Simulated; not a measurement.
A series of calculations on CH₁₀GeSi₂

Part 1: Relaxation

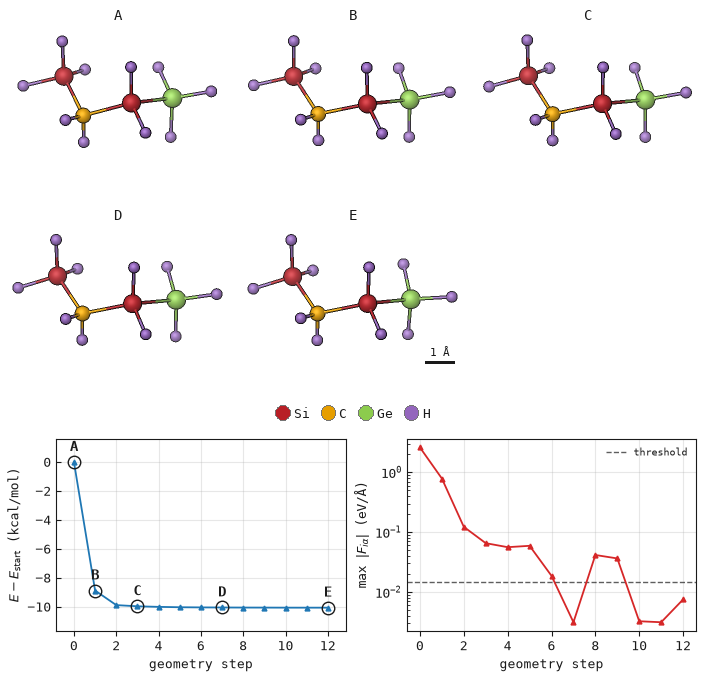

Frames of a relaxation of CH₁₀GeSi₂, marked on the history of the run. A ball-and-stick model, seen from a free direction.

The run was meant to prepare an end point of a later path (torsion) calculation, from a guessed geometry; whether the relaxed structure still is that end point isn't judged here.

All numbers below come from an electronic-structure code, RKS B3LYP/def2-SVP.

Input file:
```yaml
crystal:
  periodic: [false, false, false]
  atoms:
    - { symbol: Si, position_ang: [-0.7362, 1.7213, -0.5101] }
    - { symbol: C, position_ang: [-0.2964, 0.8551, 1.034] }
    - { symbol: Si, position_ang: [1.0, -0.4016, 0.6395] }
    - { symbol: Ge, position_ang: [0.2421, -2.0885, -0.6669] }
    - { symbol: H, position_ang: [-1.3629, 0.814, -1.5046] }
    - { symbol: H, position_ang: [-1.7843, 2.8078, -0.1909] }
    - { symbol: H, position_ang: [0.4257, 2.412, -1.1074] }
    - { symbol: H, position_ang: [0.1394, 1.605, 1.7648] }
    - { symbol: H, position_ang: [-1.1751, 0.3628, 1.5042] }
    - { symbol: H, position_ang: [2.1552, 0.2474, -0.0203] }
    - { symbol: H, position_ang: [1.508, -0.9818, 1.9356] }
    - { symbol: H, position_ang: [-1.038, -2.7178, 0.0666] }
    - { symbol: H, position_ang: [1.2045, -3.1566, -0.9003] }
    - { symbol: H, position_ang: [-0.2948, -1.5084, -2.0153] }
basis:
  gaussian: { orbitals: def2-SVP }
hamiltonian:
  xc: b3lyp
relax:
  f_tol: 0.015
  max_steps: 40
output:
  orbitals: {}
```

Run as
```bash
dft run input.yaml --threads 2 --pin off --max-ram 3072MiB --backend cpu --events-out ev --progress --plain --runs-dir out
```

Describe the path.

Answer. The largest move after the best rigid fit is that of H14, 0.38 Å. Largest moves by element: H 0.38 Å, Si 0.23 Å, Ge 0.14 Å, C 0.09 Å. Among the contacts that change: Si3–Ge4 2.264 → 2.403 Å, Ge4–H13 1.457 → 1.545 Å, Si1–C2 1.824 → 1.892 Å, Ge4–H12 1.604 → 1.547 Å. Among the angles between lasting bonds that change: Si1–C2–Si3 108.1° → 117.7°, Si3–Ge4–H13 114.7° → 110.3°, Si1–C2–H9 112.2° → 108.4°. Over 12 geometry steps the energy falls by 10.1 kcal/mol. The largest force component goes from 2.6 to 0.0075 eV/Å. The forces were under the threshold at step 7 (counted from 0), but the run went on from there. From step 0 to 1: H14 moves most (0.19 Å), energy −8.87 kcal/mol. From step 1 to 3: H6 moves most (0.07 Å), energy −1.09 kcal/mol. From step 3 to 7: H14 moves most (0.10 Å), energy −0.08 kcal/mol. From step 7 to 12: H12 moves most (0.14 Å), energy −0.01 kcal/mol.

Part 2: Relaxation

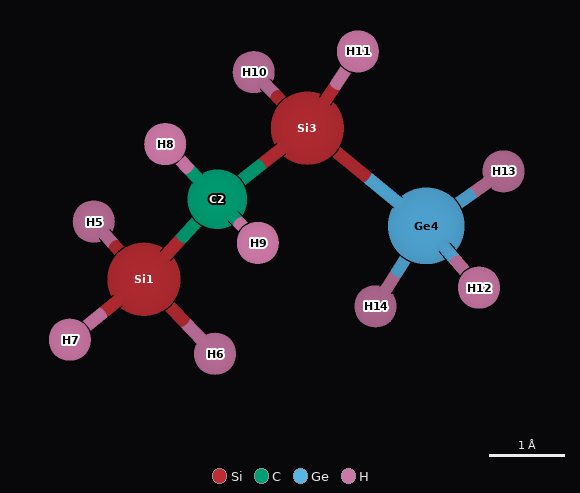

CH10GeSi2, before the relaxation. Style: ball-and-stick. Shown at a tilt.

The run was meant to prepare an end point of a later path (torsion) calculation, from a guessed geometry; whether the relaxed structure still is that end point isn't judged here.

Level of theory: RKS B3LYP/def2-SVP.

The input:
```yaml
crystal:
  periodic: [false, false, false]
  atoms:
    - { symbol: Si, position_ang: [-0.7362, 1.7213, -0.5101] }
    - { symbol: C, position_ang: [-0.2964, 0.8551, 1.034] }
    - { symbol: Si, position_ang: [-1.81995, 0.04103, 1.691] }
    - { symbol: Ge, position_ang: [-3.39103, 1.5145, 2.3891] }
    - { symbol: H, position_ang: [-1.3629, 0.814, -1.5046] }
    - { symbol: H, position_ang: [-1.7843, 2.8078, -0.1909] }
    - { symbol: H, position_ang: [0.4257, 2.412, -1.1074] }
    - { symbol: H, position_ang: [0.46882, 0.05149, 0.79949] }
    - { symbol: H, position_ang: [0.12728, 1.54446, 1.79613] }
    - { symbol: H, position_ang: [-2.40582, -0.84913, 0.66367] }
    - { symbol: H, position_ang: [-1.42566, -0.83543, 2.85329] }
    - { symbol: H, position_ang: [-2.68968, 2.48543, 3.45592] }
    - { symbol: H, position_ang: [-4.55528, 0.9086, 3.02071] }
    - { symbol: H, position_ang: [-3.81096, 2.43772, 1.19987] }
basis:
  gaussian: { orbitals: def2-SVP }
hamiltonian:
  xc: b3lyp
relax:
  f_tol: 0.015
  max_steps: 40
output:
  orbitals: {}
```

Launched with:
```bash
dft run input.yaml --threads 2 --pin off --max-ram 3072MiB --backend cpu --events-out ev --progress --plain --runs-dir out
```

**Where does the relaxation end?**

The energy falls by 10.1 kcal/mol in 11 geometry steps. The largest force component goes from 2.6 to 0.012 eV/Å. The forces were under the threshold at step 5 (counted from 0), but the run went on from there. H14 moves most after the best rigid fit: 0.41 Å. By element the largest moves are H 0.41 Å, Si 0.21 Å, Ge 0.17 Å, C 0.09 Å. Among the contacts that change: Si3–Ge4 2.264 → 2.405 Å, Ge4–H13 1.457 → 1.545 Å, Si1–C2 1.824 → 1.892 Å, Ge4–H12 1.604 → 1.546 Å. Among the angles between lasting bonds that change: Si1–C2–Si3 108.1° → 117.8°, Si3–Ge4–H13 114.7° → 110.3°, Si1–C2–H9 112.2° → 108.4°. The run took 61 s on 2 threads of Intel(R) Xeon(R) Platinum 8259CL CPU @ 2.50GHz (Skylake/Cascade Lake) (shared host), peak memory 0.38 GiB.

Final geometry:

```xyz
14

Si   -0.6030    1.8119   -0.6387
C    -0.3323    0.8268    0.9534
Si   -1.8408   -0.0138    1.7397
Ge   -3.4899    1.5503    2.5241
H    -1.1908    0.9402   -1.6983
H    -1.5340    2.9537   -0.3977
H     0.6932    2.3588   -1.1391
H     0.4127    0.0382    0.7430
H     0.1263    1.4949    1.7037
H    -2.4851   -0.9316    0.7511
H    -1.4019   -0.8410    2.9058
H    -2.8523    2.5958    3.4676
H    -4.5943    0.8125    3.3129
H    -4.1641    2.3121    1.3626
```

After the run, drawn alike:

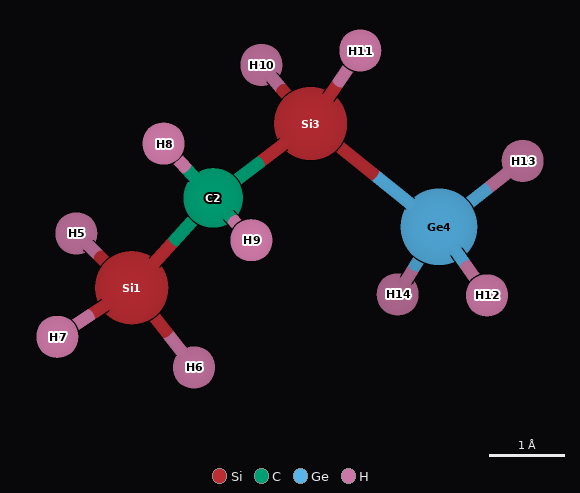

Part 3: Path

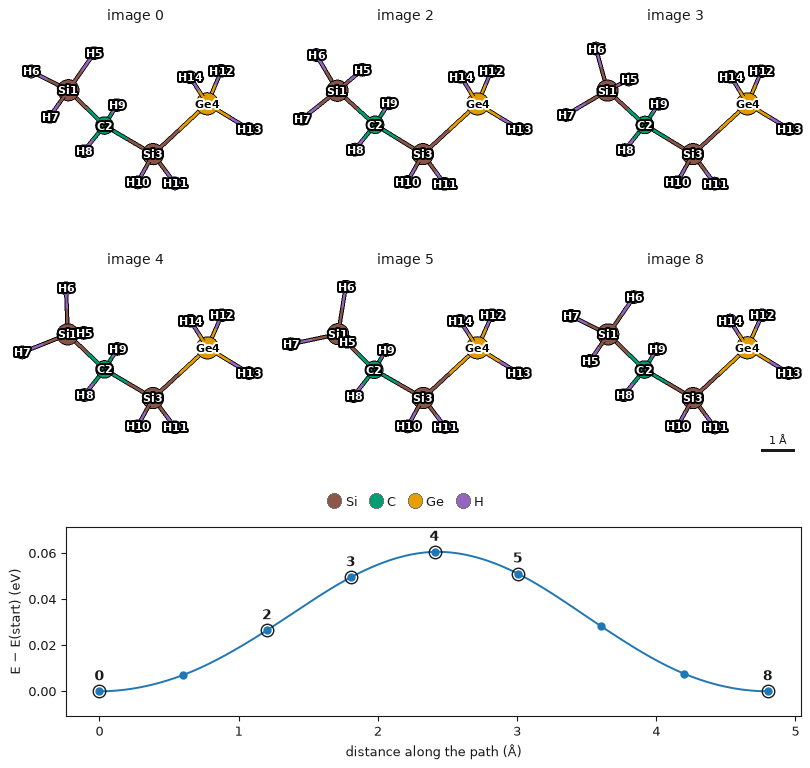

A search for the minimum-energy path of CH10GeSi2 by the nudged elastic band. Images are numbered from 0 (start) to 8 (end). A ball-and-stick model, seen at a tilt.

Level of theory: RKS B3LYP/def2-SVP. Settings: 7 movable images; climbing image; force threshold 0.05 eV/Å; iteration limit 37; starting path by image-dependent pair potential.

**Read off the barrier and say what moves.**

The barrier is about 0.061 eV in both directions, with image 4 at the top; the ends have the same energy. The motion is a rotation about the Si1–C2 bond by about 120°. No bond forms or breaks between the ends. The band converged in 4 iterations. The largest component of the band force went from 0.76 to 0.046 eV/Å. The climbing image converged on the top of the path. Its vibrational analysis gives one imaginary mode (124i cm⁻¹), as a transition state must have.

The run took 2.8 min on 2 threads of Intel(R) Xeon(R) Platinum 8259CL CPU @ 2.50GHz (Skylake/Cascade Lake) (shared host), peak memory 0.37 GiB.
